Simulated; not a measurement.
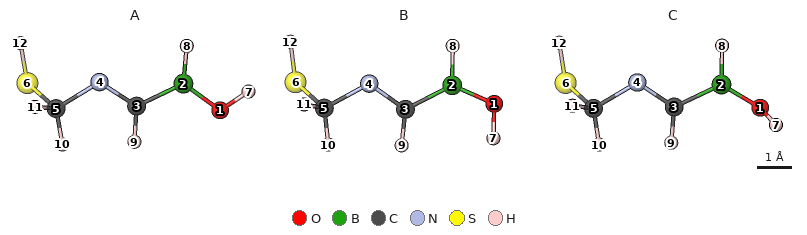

3 geometries from a converged minimum-energy path of C2H6BNOS, shuffled. A ball-and-stick model, seen face on.

All numbers below come from RKS PBE-D4/STO-3G. Settings: 7 movable images; climbing image; force threshold 0.03 eV/Å; iteration limit 60; starting path by image-dependent pair potential.

Question: Which frame is the top of the path?

Answer: C. In order along the path, whose images run from 0 to 8: A (image 0, 0.00 eV), C (image 4, +1.14 eV), B (image 6, +0.09 eV). The motion is a rotation about the O1–B2 bond by about 180°. No bond forms or breaks between the ends. Among the angles between lasting bonds that change up to the highest image: B2–O1–H7 108.1° → 121.7°, O1–B2–C3 116.1° → 121.1°.

Limits of the set-up: STO-3G is a minimal basis, so the numbers are rough.

Wall-clock times: PBE-D4/STO-3G vibrational analysis, 68 s; PBE-D4/STO-3G path search (12 atoms), 1.9 min. They ran on one thread of Intel Xeon 6975P-C (Granite Rapids). Each time covers all that its run computed. The hosts were shared, and the program was a development build.
